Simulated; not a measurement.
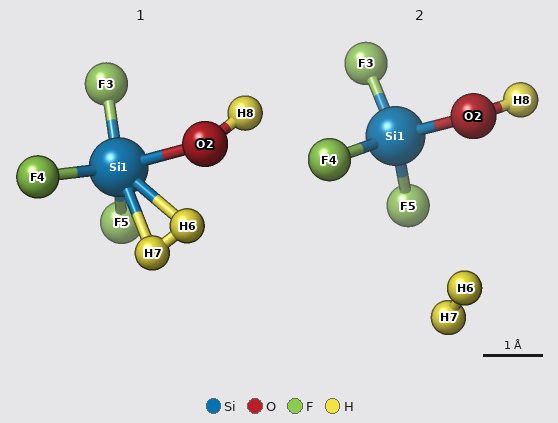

Two geometries of SiH$_{3}$OF$_{3}$ (started from a transition state, displaced along its imaginary mode), drawn at one scale. One is the start of a relaxation, the other its converged end. The picture is a ball-and-stick view, seen at a tilt.

These are results of RKS PBE0-D4/def2-TZVP, not measurements. Set-up: force threshold 0.005 eV/Å; at most 200 steps.

Q: Which geometry has the lower energy?

A: Structure 2 is the relaxed one. Over 24 accepted moves (28 points after the start) the energy falls by 165.9 kJ/mol. The largest force component goes from 2.3 to 0.0048 eV/Å. The line search rejected the trial steps at points 9, 12, 14, 19 of the run, counted from 0. The forces were under the threshold at step 18 (counted from 0), but the run went on from there. The atom that moves furthest after the best rigid fit is H6 (1.25 Å). Largest moves by element: H 1.25 Å, F 0.62 Å, Si 0.57 Å, O 0.53 Å. Some distances before and after: Si1–H7 1.811 → 3.498 Å, O2–H6 1.433 → 3.098 Å, Si1–H6 1.823 → 3.399 Å, Si1–O2 1.720 → 1.605 Å. Among the angles between lasting bonds that change: O2–Si1–F3 96.0° → 112.3°, O2–Si1–F4 121.2° → 107.7°, F3–Si1–F4 101.1° → 108.7°. Cost: 2.4 min on 4 threads of Intel Xeon @ 2.50GHz, on a shared host.
